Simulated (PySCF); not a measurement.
# Atomic calculation for Re²⁺

Re²⁺, configuration 1s2 2s2 2p6 3s2 3p6 3d10 4s2 4p6 4d10 4f14 5s2 5p6 5d5, multiplicity 6. Computed at this level: unrestricted MN15, cc-pVDZ-PP with ECP60, scalar-relativistic core potential (PySCF).

## Input file
```python
from pyscf import gto, scf, dft, mp, cc
import basis_set_exchange as bse
txt = bse.get_basis("cc-pVDZ-PP", elements=["Re"], fmt="nwchem", header=False)
cut = txt.index("\nECP")
mol = gto.M(atom="Re 0 0 0", charge=2, spin=5, symmetry="D2h",
            basis=gto.basis.parse(txt[:cut]),
            ecp={"Re": gto.basis.parse_ecp(txt[cut:])})
mf = dft.UKS(mol, xc="MN15")
mf.irrep_nelec = {'Ag': (3, 1), 'B1g': (1, 0), 'B2g': (1, 0), 'B3g': (1, 0), 'B1u': (1, 1), 'B2u': (1, 1), 'B3u': (1, 1)}
mf.kernel()
```

The script is an equivalent of what the driver set up; the driver started from orbitals of its own, so the log can be shorter than this script's would be, and it computed the properties (radii, ⟨L²⟩, response) afterwards. It held the occupations shell by shell, which the script's counts by irreducible representation don't always enforce.

The run was one of a batch that the task file lists, launched with:
```bash
OMP_NUM_THREADS=1 python <driver script> TASK.json OUT
```

## Log (extracts)
```
damping factor = 0
level_shift factor = 0
DIIS = <class 'pyscf.scf.diis.CDIIS'>
diis_start_cycle = 1
diis_space = 10
diis_damp = 0
SCF conv_tol = 1e-09
SCF conv_tol_grad = None
number electrons alpha = 9  beta = 4
XC functionals = MN15
    H. S. Yu, X. He, S. L. Li, and D. G. Truhlar.,  Chem. Sci. 7, 5032-5051 (2016)
    H. S. Yu, X. He, S. L. Li, and D. G. Truhlar.,  Chem. Sci. 7, 5032-5051 (2016)
cycle= 1 E= -77.4437617558466  delta_E= -0.00385  |g|= 0.0274  |ddm|= 0.149
cycle= 2 E= -77.4439675873611  delta_E= -0.000206  |g|= 0.0109  |ddm|= 0.0993
cycle= 3 E= -77.4440122251408  delta_E= -4.46e-05  |g|= 0.000356  |ddm|= 0.0283
cycle= 4 E= -77.4440122712637  delta_E= -4.61e-08  |g|= 9.13e-06  |ddm|= 0.000955
cycle= 5 E= -77.444012271316  delta_E= -5.23e-11  |g|= 2.14e-07  |ddm|= 2.67e-05
converged SCF energy = -77.444012271316  <S^2> = 8.7516187  2S+1 = 6.0005395
```

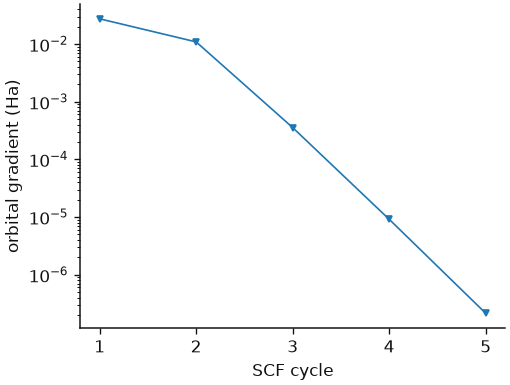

Figure 1. Convergence: orbital gradient against the SCF cycle. The residual falls at every step. It goes from 0.027 to 2.1×10⁻⁷ in 5 steps.

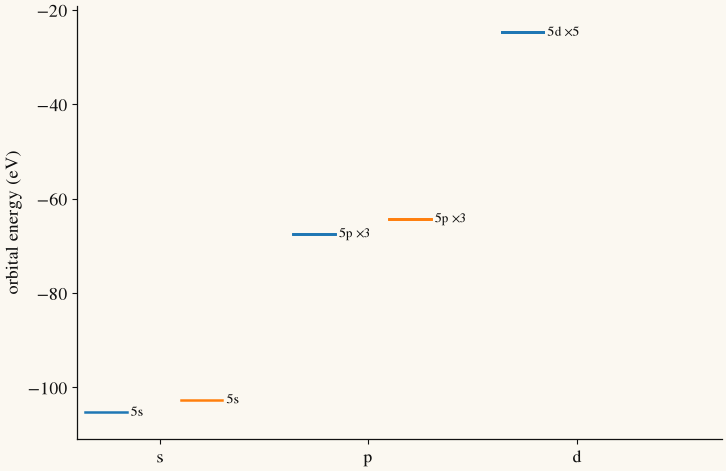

Figure 2. Orbital energies of the mean field, from the top down to −105.3 eV, by angular momentum, α spin at the left of each column and β at the right; ×n counts the orbitals under one label. The highest filled orbital is 5d α at −24.8 eV, the lowest empty one s α at −18.9 eV.

## Results in brief

- outcome: converged
- total energy (valence electrons, under a core potential): −77.444012 hartree
- ⟨S²⟩: 8.752
- SCF iterations: 5
- hardware: 1 thread of Arm Neoverse N1, 40 GiB of memory available, shared host
- wall time: 1.5 s
